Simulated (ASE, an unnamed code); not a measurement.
## Localised basis functions on BN(111) slab, H on both faces (250 atoms)

Wanted: errors and times of a linear-scaling basis for BN(111) slab, H on both faces (250 atoms). A setting counts as converged where the r.m.s. difference of forces stays under 1 % of the r.m.s. force.

Method: Kohn-Sham DFT, PBEsol, PAW (set soft_2), plane waves, in the unnamed code.

## (1) The starting structure

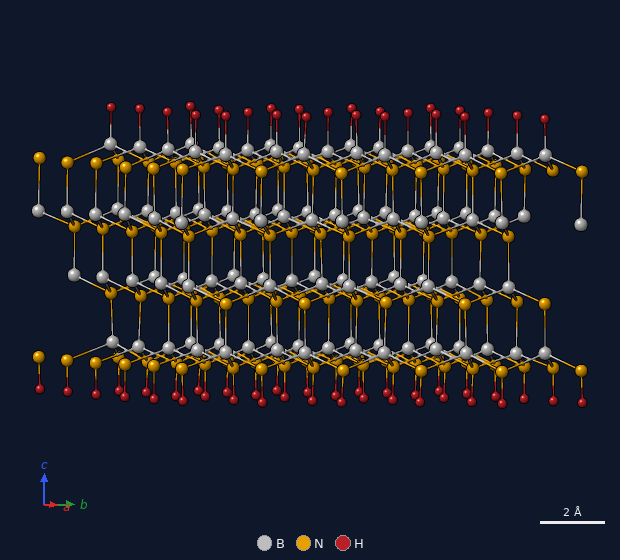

The cell as given, from the side, with the c axis up (boron light grey, nitrogen orange, hydrogen red). Some periodic images of atoms are drawn too.

The cell holds 250 atoms: 100 B, 100 N and 50 H. Cell: a = 12.784 Å, b = 12.784 Å, c = 20.995 Å, α = 90.0°, β = 90.0°, γ = 60.0°. It derives from BN (zinc-blende). Zinc-blende BN (a = 3.616 Å), (111) slab of 8 atomic planes, 5 x 5 surface cells, H on the broken bonds of both faces, 12 Å of vacuum; displaced by a Gaussian of 0.02 Å. Regions: slab, 200 atoms (100 B and 100 N); hydrogen, 50 atoms (50 H). Vacuum lies along c.

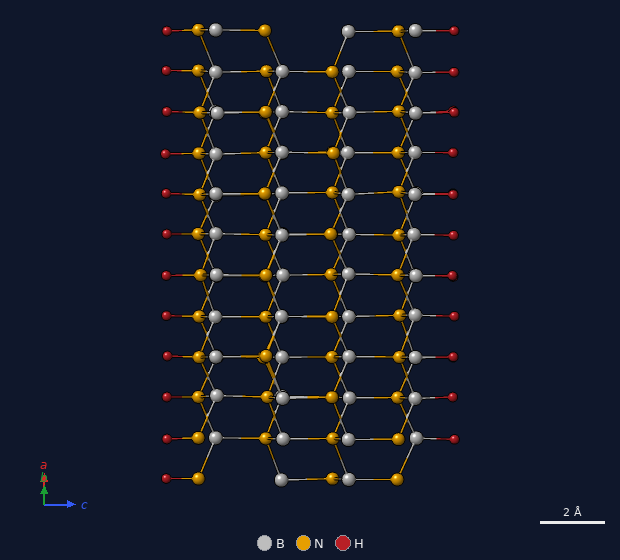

A slice 6 Å thick through the middle of the cell.

What the set-up can't give: Beside vacuum, support functions can miss their usual error bounds without a warning. The Brillouin zone is sampled at Γ only, in a cell whose shortest periodic width is 11 Å.

## (2) Plane-wave single point

The first run fixes the reference, at a cutoff of 420 eV.

input.yaml

```yaml
crystal:
  lattice:
    - [12.78449, 0.0, 0.0]
    - [6.39225, 11.07169, 0.0]
    - [0.0, 0.0, 20.99502]
  atoms:
    - { symbol: B, position: [0.1295, 0.13885, 0.3602] }
    - { symbol: "N", position: [0.00049, 0.99988, 0.33518] }
    - { symbol: B, position: [0.06795, 0.0644, 0.45971] }
    - { symbol: "N", position: [0.13342, 0.13304, 0.43407] }
    - { symbol: B, position: [0.00216, 0.99834, 0.555] }
    - { symbol: "N", position: [0.06922, 0.06489, 0.53321] }
    - { symbol: B, position: [0.13411, 0.13174, 0.65834] }
    - { symbol: "N", position: [0.99832, 0.00252, 0.63487] }
    - { symbol: B, position: [0.13483, 0.33376, 0.35925] }
    - { symbol: "N", position: [0.00126, 0.19914, 0.33515] }
    - { symbol: B, position: [0.06411, 0.26793, 0.45741] }
    - { symbol: "N", position: [0.13317, 0.33404, 0.43424] }
    - { symbol: B, position: [0.99809, 0.19851, 0.55832] }
    - { symbol: "N", position: [0.06722, 0.26866, 0.53394] }
    - { symbol: B, position: [0.13356, 0.33459, 0.65896] }
    - { symbol: "N", position: [0.99917, 0.19968, 0.63268] }
    - { symbol: B, position: [0.13799, 0.53402, 0.36092] }
    - { symbol: "N", position: [0.99962, 0.40424, 0.33383] }
    - { symbol: B, position: [0.06638, 0.46497, 0.45996] }
    - { symbol: "N", position: [0.13609, 0.53145, 0.43661] }
    - { symbol: B, position: [0.99867, 0.40202, 0.55809] }
    - { symbol: "N", position: [0.06672, 0.46682, 0.53443] }
    - { symbol: B, position: [0.13098, 0.5343, 0.65704] }
    - { symbol: "N", position: [0.99969, 0.39963, 0.63064] }
    - { symbol: B, position: [0.13303, 0.73429, 0.35956] }
    - { symbol: "N", position: [0.0025, 0.59832, 0.3337] }
    - { symbol: B, position: [0.06427, 0.6681, 0.45939] }
    - { symbol: "N", position: [0.13569, 0.73328, 0.43479] }
    - { symbol: B, position: [0.9968, 0.60123, 0.55752] }
    - { symbol: "N", position: [0.06792, 0.66632, 0.5331] }
    - { symbol: B, position: [0.13133, 0.73469, 0.65737] }
    - { symbol: "N", position: [0.99876, 0.59902, 0.63233] }
    [... 212 atom lines left out ...]
    - { symbol: H, position: [0.79797, 0.3991, 0.28449] }
    - { symbol: H, position: [0.93163, 0.5329, 0.71525] }
    - { symbol: H, position: [0.80204, 0.59872, 0.28645] }
    - { symbol: H, position: [0.93344, 0.73218, 0.71554] }
    - { symbol: H, position: [0.79994, 0.79741, 0.28402] }
    - { symbol: H, position: [0.93491, 0.93161, 0.71283] }
kpoints:
  mp_grid: { grid: [1, 1, 1] }
hamiltonian:
  xc: pbesol
scf:
  occupations: { method: fermi_dirac, width: 0.025 }
output:
  forces: true
  populations: true
  dos:
    method: { smearing: { sigma: 0.15 } }
    de: 0.1
    projected:
      site_lists:
        B: [B]
        H: [H]
        "N": ["N"]
        hydrogen: [200, 201, 202, 203, 204, 205, 206, 207, 208, 209, 210, 211, 212, 213, 214, 215, 216, 217, 218, 219, 220, 221, 222, 223, 224, 225, 226, 227, 228, 229, 230, 231, 232, 233, 234, 235, 236, 237, 238, 239, 240, 241, 242, 243, 244, 245, 246, 247, 248, 249]
  eigenvalues: true
  write_density: true
  write_potential: true
  volumetric_format: npy
```

Started as:

```sh
> dft run input.yaml --threads 8 --pin off --max-ram 15872MiB --backend cpu --events-out ev --progress --plain --runs-dir out
```

Numbers of over 12 decimals in the logs are rounded to 6 here.

What it wrote:

```text
Engine: dft, aarch64-unknown-linux-gnu
Pseudopotentials: kind: paw
Pseudopotential: B, paw, valence charge 3, recommended cutoff 420 eV (normal), B.paw
Pseudopotential: N, paw, valence charge 5, recommended cutoff 420 eV (normal), N.paw
Pseudopotential: H, paw, valence charge 1, recommended cutoff 420 eV (normal), H.paw
[... 3 lines on functional and potentials left out ...]
Crystal: 250 atoms, lattice volume = 2971.759 Å³
Basis set: ecut = 420 eV, 58079 PW (Γ), exchange–correlation on 180×180×288 points (8 copies of the dense FFT grid, shifted against one another)
Bands: 675, of which v1, the nominal top of the filled ones, is band 425 counted from 1 (424 counted from 0)
Symmetry: 1 space group operations
Space group: P1 (ITA 1), of the structure as read, at distance tolerance 1.4e-4 Å
k-points: 1
[... 9 lines on functional and potentials left out ...]
Initial density: superposition of atomic densities (neutral atoms: chi_scale 0, normalization atom), corrected by the library's trained network
Initial wavefunctions: pseudopotential atomic-orbital guess
Functional: x = pbesol(κ = 0.804, μ = 0.123457), c = pbesol(β = 0.046)
SCF iter   1: F=—  HF=-54142.226170 eV  |F-HF|=—  |Δ(HF+E_count)|=         —  Δρ=9.71e-3  dr2=5.62e1  ethr=1.77e-3  ⟨swp⟩=8.0  Hψ=3641  notcnv=0  defer=183
preconditioner: auto → Resta (q_TF=auto, 2.215 Å⁻¹)  ε∞=2.5  [insulator: Δε(μ)=1.927 eV  Ē_g=16.448 eV  σ=0.025 eV  W_gap=1.00  n_scr=548 (ndim 8)  ℏωp=19.9 eV  f_vac=0.481  D(μ)=0.00/eV (n_scr^D=0)  ε∞_Penn≈2.5  vacuum switching on, ρ_ref=2.0e-2 e/Å³]
SCF iter   2: F=—  HF=-54141.784271 eV  |F-HF|=—  |Δ(HF+E_count)|=   4.42e-1  Δρ=2.59e-2  dr2=3.73e2  ethr=1.77e-3  ⟨swp⟩=2.0  Hψ=991  notcnv=0  defer=245  recentre
preconditioner: auto → LDOS  [metal: Δε(μ)=0.023 eV  Ē_g=15.940 eV  σ=0.025 eV  W_gap=0.23  n_scr=548 (ndim 8)  ℏωp=19.9 eV  f_vac=0.483  D(μ)=92.35/eV (n_scr^D=686)  β→1.0]
SCF iter   3: F=—  HF=-54138.642408 eV  |F-HF|=—  |Δ(HF+E_count)|=    3.14e0  Δρ=6.88e-3  dr2=4.35e1  ethr=1.77e-3  ⟨swp⟩=2.0  Hψ=960  notcnv=0  defer=230
SCF iter   4: F=—  HF=-54134.612531 eV  |F-HF|=—  |Δ(HF+E_count)|=    4.03e0  Δρ=6.37e-3  dr2=3.09e1  ethr=1.77e-3  ⟨swp⟩=1.0  Hψ=777  notcnv=0  defer=230
SCF iter   5: F=—  HF=-54130.964865 eV  |F-HF|=—  |Δ(HF+E_count)|=    3.65e0  Δρ=4.54e-3  dr2=1.54e0  ethr=1.77e-3  ⟨swp⟩=2.0  Hψ=628  notcnv=0  defer=230
SCF iter   6: F=—  HF=-54132.627956 eV  |F-HF|=—  |Δ(HF+E_count)|=    1.66e0  Δρ=1.97e-2  dr2=2.32e2  ethr=1.82e-4  ⟨swp⟩=4.0  Hψ=840  notcnv=0  defer=231  recentre
SCF iter   7: F=—  HF=-54133.633369 eV  |F-HF|=—  |Δ(HF+E_count)|=    1.01e0  Δρ=2.44e-2  dr2=3.29e2  ethr=1.82e-4  ⟨swp⟩=2.0  Hψ=451  notcnv=0  defer=231
SCF iter   8: F=—  HF=-54130.783207 eV  |F-HF|=—  |Δ(HF+E_count)|=    2.85e0  Δρ=4.62e-3  dr2=9.09e0  ethr=1.82e-4  ⟨swp⟩=4.0  Hψ=892  notcnv=0  defer=231
SCF iter   9: F=—  HF=-54130.697460 eV  |F-HF|=—  |Δ(HF+E_count)|=   8.57e-2  Δρ=2.94e-3  dr2=8.58e-1  ethr=1.82e-4  ⟨swp⟩=3.0  Hψ=824  notcnv=0  defer=231
SCF iter  10: F=—  HF=-54130.674436 eV  |F-HF|=—  |Δ(HF+E_count)|=   2.30e-2  Δρ=1.86e-3  dr2=6.78e-1  ethr=1.01e-4  ⟨swp⟩=3.0  Hψ=491  notcnv=0  defer=231
[...]
SCF iter  18: F=—  HF=-54130.626167 eV  |F-HF|=—  |Δ(HF+E_count)|=   2.07e-4  Δρ=1.18e-4  dr2=2.03e-3  ethr=2.71e-7  ⟨swp⟩=3.0  Hψ=838  notcnv=0  defer=231
SCF iter  19: F=—  HF=-54130.626072 eV  |F-HF|=—  |Δ(HF+E_count)|=   9.53e-5  Δρ=7.83e-5  dr2=4.20e-4  ethr=2.39e-7  ⟨swp⟩=2.0  Hψ=806  notcnv=0  defer=231
SCF iter  20: F=—  HF=-54130.626038 eV  |F-HF|=—  |Δ(HF+E_count)|=   3.40e-5  Δρ=3.33e-5  dr2=9.71e-5  ethr=4.94e-8  ⟨swp⟩=2.0  Hψ=843  notcnv=0  defer=231
SCF iter  21: F=—  HF=-54130.624625 eV  |F-HF|=—  |Δ(HF+E_count)|=   1.41e-3  Δρ=2.31e-5  dr2=3.45e-5  ethr=1.14e-8  ⟨swp⟩=2.0  Hψ=841  notcnv=0  defer=231
SCF iter  22: F=—  HF=-54130.624625 eV  |F-HF|=—  |Δ(HF+E_count)|=   4.51e-8  Δρ=1.20e-5  dr2=1.28e-5  ethr=4.06e-9  ⟨swp⟩=2.0  Hψ=826  notcnv=0  defer=231
SCF iter  23: F=—  HF=-54130.624625 eV  |F-HF|=—  |Δ(HF+E_count)|=   1.47e-7  Δρ=6.78e-6  dr2=3.46e-6  ethr=1.50e-9  ⟨swp⟩=2.0  Hψ=821  notcnv=0  defer=231
SCF iter  24: F=—  HF=-54130.624625 eV  |F-HF|=—  |Δ(HF+E_count)|=   1.35e-7  Δρ=4.42e-6  dr2=1.46e-6  ethr=4.07e-10  ⟨swp⟩=2.0  Hψ=863  notcnv=0  defer=231
SCF iter  25: F=—  HF=-54130.624625 eV  |F-HF|=—  |Δ(HF+E_count)|=   2.92e-8  Δρ=2.59e-6  dr2=4.82e-7  ethr=1.72e-10  ⟨swp⟩=2.0  Hψ=652  notcnv=0  defer=231
SCF iter  26: F=—  HF=-54130.624625 eV  |F-HF|=—  |Δ(HF+E_count)|=   2.44e-8  Δρ=1.75e-6  dr2=2.09e-7  ethr=5.67e-11  ⟨swp⟩=2.0  Hψ=833  notcnv=0  defer=231
SCF iter  27: F=-54130.624625 eV  HF=-54130.624625 eV  |F-HF|=5.86e-8  |Δ(HF+E_count)|=   3.41e-8  Δρ=1.06e-6  dr2=7.95e-8  ethr=1.18e-11  ⟨swp⟩=38.0  Hψ=9573  notcnv=0
SCF 1 converged in 27 iterations: F = -54130.624625 eV  dr2 = 7.95e-8
  greatest PAW one-centre occupation: 0.795 electrons in one spin orbital (limit 2), on the N atom at site 65 (counted from 0), in its partial waves of l = 0
WARN: The output density's exchange-correlation potential varies sharply where the density is thin. Do not read a vacuum level from v_tot or v_xc, or from such a field of the output density. On a cell that repeats whose density bears no net charge and no dipole along the vacuum's axis use v_es (v_loc + v_h of the components); [...]
SCF converged after 27 iterations
Free energy (F): -54130.624625 eV
Harris-Foulkes:  -54130.624625 eV  (|F-HF|=5.86e-8)
Internal energy: -54130.543666 eV  (E = F + TS)
E sigma→0 (E₀):  -54130.584146 eV
Entropy (-TS):   -0.080959 eV (-0.324 meV/atom)
Fermi energy:    2.620570 eV
--- Per-component energies (eV) ---
  E_band       = -5818.569197
  E_kinetic    = 19158.331308
  E_local      = -560344.887809  (includes V_loc(G=0)·N_el)
  E_nonlocal   = 5775.637754
  E_hartree    = 271995.249591
  E_xc         = -9682.276418
  E_vxc        = -12106.605083  (∫ρ·V_xc dr)
  E_paw        = -19883.104604  (= ΣΔE_a)
  E_vpaw       = -2291.511666  (= ΣTr[D̂ρ^β])
  E_aug_tail   = -0.054960  (compensation charges beyond the density's cutoff)
  E_ewald      = 238846.280497
  E_core_change = 4.280976  (= ΣΔE_core)
  E_smearing   = -0.080959  (= −TS)
  E_closure    = 0.000000  (closes the sum)
  Σ components = -54130.624625   (vs F -54130.624625, Δ=0.00e0)
--- Forces (eV/Å), atoms counted from 1 ---
  atom   1  B      0.55436837    -1.66116738     0.47257330
  atom   2  N     -0.02653378     0.12062036     0.80809243
  atom   3  B      0.19603965     0.94357445     0.57570391
  atom   4  N      0.01923069     0.26916962    -1.53084247
  atom   5  B     -0.66910555     0.44530648     3.36115766
  atom   6  N     -1.35048804     0.59982636    -1.90438778
  atom   7  B     -0.02708975     0.44019712    -0.60362972
  atom   8  N      0.24595891    -0.73454795    -3.22102172
  atom   9  B     -0.05153420     0.59834103     0.56200179
  atom  10  N     -0.59027999     0.89501248    -0.91947478
  atom  11  B      1.10225491    -0.67096881     2.83727098
  atom  12  N     -0.17041200    -0.28754444    -2.12417250
  atom  13  B      1.49009704     0.57450010     1.69695298
  atom  14  N     -0.94722349    -0.65887081    -2.33261800
[...]
atom 249  H     -0.12937388    -0.01877006     0.50404950
  atom 250  H     -0.08367206    -0.03784837     1.42261987
  max |Σ_I F_I| component: 3.01e-4 eV/Å
--- Band table (eV) ---
  k-point 0: bands = ["-21.0220", "-20.3215", "-20.2827", "-20.2394", [... 659 levels ...], "11.8776", "11.9075", "11.9124", "11.9364", "11.9461", "11.9665", "11.9896", "12.0039", "12.0256", "12.0357", "12.0669", "12.0708"]
--- Löwdin populations: 250 sites ---
  site symbol       q [e]
     0      B      2.6781
     1      N      5.3646
     2      B      2.7032
[...]
249      H      0.9217
  spilling = 0.005831 (of n_electrons = 850.000000)
```

Run time: 1.9 min. Hardware: 8 threads of Arm Neoverse V1, shared host; peak memory 4.9 GiB; 14 min of CPU time.

Reading the cycles: dr2 is the Hartree energy of the density residual (eV), the measure of convergence; HF is the Harris–Foulkes estimate of the energy, which meets the free energy F at convergence.

The program notes that the exchange-correlation potential is rough where the density is thin.

Read from the output:

* free energy: -54130.6246 eV
* free energy per atom: -216.5225 eV/atom
* SCF cycles: 27
* r.m.s. force component: 1.058 eV/Å
* longest force: 4.099 eV/Å
* Fermi energy: 2.621 eV
* levels partly filled by over 2 per cent: 4
* spilling of the projection: 0.005831

Length of the force by element:

```
element  coordination  atoms  mean length of the force (eV/Å)  spread  least  most
      B           all    100                             1.65   0.729  0.387  3.46
      H           all     50                            0.863   0.706  0.107  3.21
      N           all    100                             1.98   0.786  0.278  4.10
```

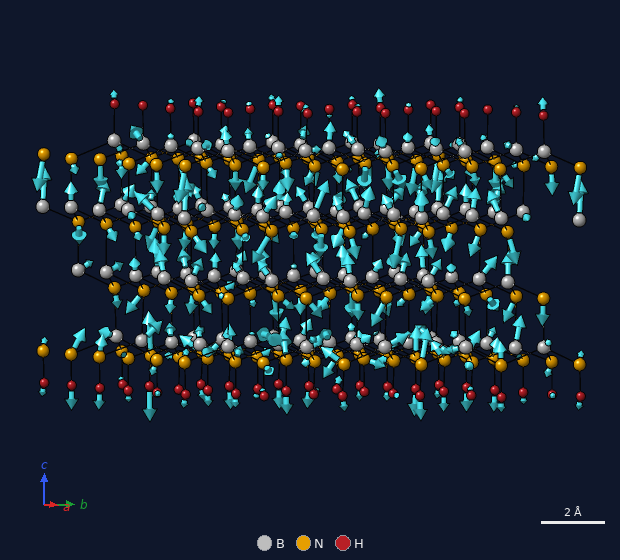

Forces as arrows; the longest in the cell is 4.10 eV/Å. Some periodic images of atoms are drawn too.

Löwdin charges by element (they lack the spilled electrons, 0.020 e an atom on average):

```
element  coordination  atoms  mean charge (e)  spread   least    most
      B           all    100            0.246  0.0944  0.0747   0.325
      H           all     50            0.167   0.099  0.0615   0.286
      N           all    100           -0.280  0.0521  -0.385  -0.216
```

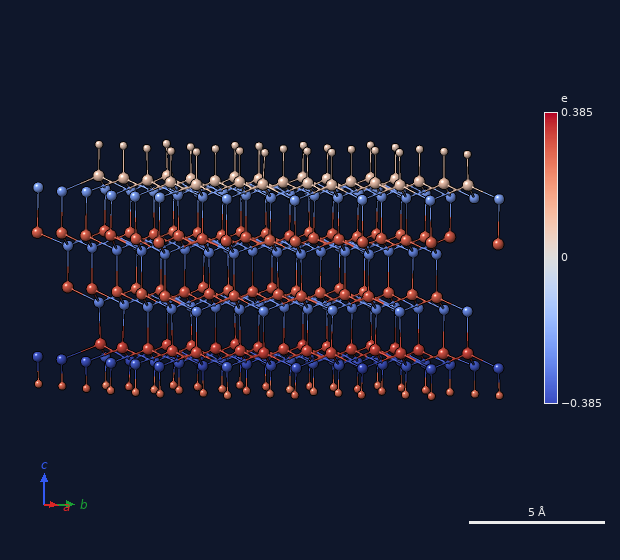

Atoms coloured by Löwdin charge. Some periodic images of atoms are drawn too.

By region:

```
  region  atoms  mean length of the force (eV/Å)
    slab    200                             1.81
hydrogen     50                            0.863
```

States in the cell by windows of 1 eV, zero at the Fermi level; the larger projections on atomic orbitals stand beside the total:

```
from (eV)  to (eV)  total   N p   B p   H s  hydrogen  B s  N s
      -10       -9   42.9  26.9   6.8   1.5       1.5  5.3  2.2
       -9       -8   76.4  49.0  19.3   1.1       1.1  4.7  2.0
       -8       -7   53.3  34.0  10.7   1.6       1.6  5.1  1.7
       -7       -6   77.8  51.8  18.6   1.0       1.0  4.0  2.1
       -6       -5   50.5  33.3  12.6   0.9       0.9  2.8  0.8
       -5       -4   66.6  44.2  16.1   1.8       1.8  2.6  1.6
       -4       -3   49.4  32.9  13.2   1.2       1.2  1.5  0.4
       -3       -2   34.0  24.3   7.3   0.6       0.6  1.0  0.7
       -2       -1    8.0   6.2   1.8   0.1       0.1  0.0  0.0
       -1        0   59.3  17.1  20.2  17.7      17.7  2.2  0.7
        0        1   16.8   4.3   2.0   5.4       5.4  0.2  1.1
        1        2   13.5   1.0   2.3   3.8       3.8  0.1  2.0
        2        3   12.9   0.8   3.9   2.1       2.1  0.2  2.5
        3        4   29.4   3.3   8.3   3.1       3.1  0.8  3.0
        4        5   47.3   5.0  15.4   4.8       4.8  1.6  5.4
```

Between -24 and -10 eV lie 329 more states.

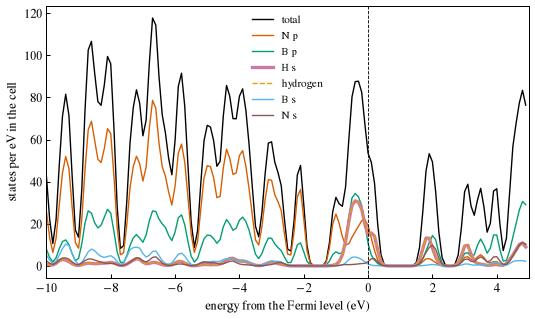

Total and projected density of states, with the broadening of the input.

The levels nearest the highest filled one (over half full), pooled over k-points and spins:

```
level less the highest filled one (eV)  occupation
                                -0.146        2.00
                                -0.118        2.00
                                -0.106        1.99
                               -0.0684        1.96
                               -0.0523        1.93
                                     0        1.54
                                0.0573       0.507
                                 0.127       0.041
                                 0.137       0.028
                                 0.174       0.006
                                 0.211       0.001
                                 0.221       0.001
```

Planar average of the electrostatic potential energy along the normal, with the Fermi level as zero, after a running mean with a triangular window 4 Å wide at its base:

```
height (Å)  potential energy (eV)
       0.0                   4.80
       0.9                   4.25
       1.6                   3.79
       2.5                   3.21
       3.4                   2.49
       4.2                   1.28
       5.0                  -0.62
       5.8                  -5.38
       6.7                 -10.59
       7.4                 -12.85
       8.3                 -12.64
       9.2                 -11.95
      10.1                 -11.15
      10.8                 -10.49
      11.7                  -9.70
      12.5                  -8.83
      13.4                  -7.42
      14.1                  -3.98
      15.0                   1.85
      15.9                   6.11
      16.6                   7.01
      17.5                   6.93
      18.4                   6.42
      19.2                   5.88
      20.0                   5.43
      20.8                   4.89
```

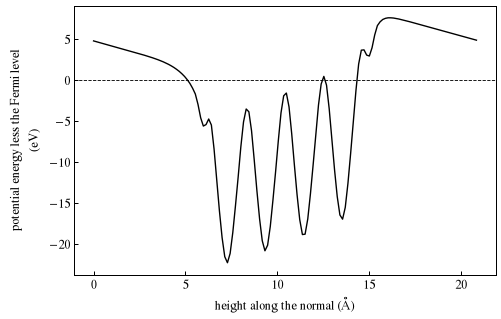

Planar average of the electrostatic potential energy; the dashed line is the Fermi level.

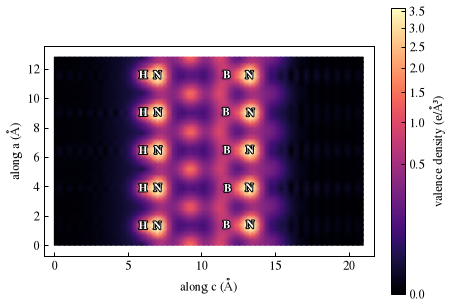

Valence density in the ca plane at fractional y = 0.000, with atoms of N and B and H within 0.2 Å of it. It is the smooth field of the valence electrons, not physical close to the nuclei. The map starts off the cell's origin, so that atoms lie inside it. The colour scale is stretched toward low values.

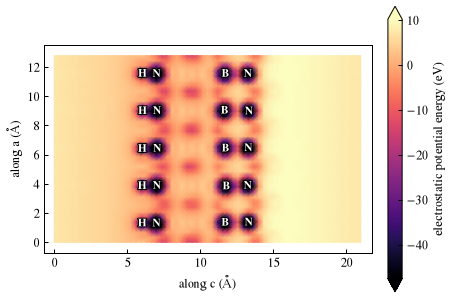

Electrostatic potential energy in the ca plane at fractional y = 0.000, with atoms of N and B and H within 0.2 Å of it. With pseudopotentials it is smooth inside the atoms' cores, unlike the true potential. The map starts off the cell's origin, so that atoms lie inside it.

Mean Löwdin charges: B +0.25, H +0.17, N -0.28 e (they miss 0.58 % of the electrons, so they add up to more than the cell's charge). Charges this small depend on the projection, at times even in sign. The potential slopes across the vacuum by 0.62 eV/Å: the slab bears a dipole, and with periodic images along the normal there is no flat vacuum level to read.

(Part 1 of 2 ends here.)

[Logs are printed without paths, hosts, clocks, repeated set-up lines and the standing remarks that a program may print on its own settings, such as how far it seeks lower states.]

[Hosts, paths, dates, database ids (printed as entryN), source tags and the programs' standing remarks are cut or masked in the printed files.]
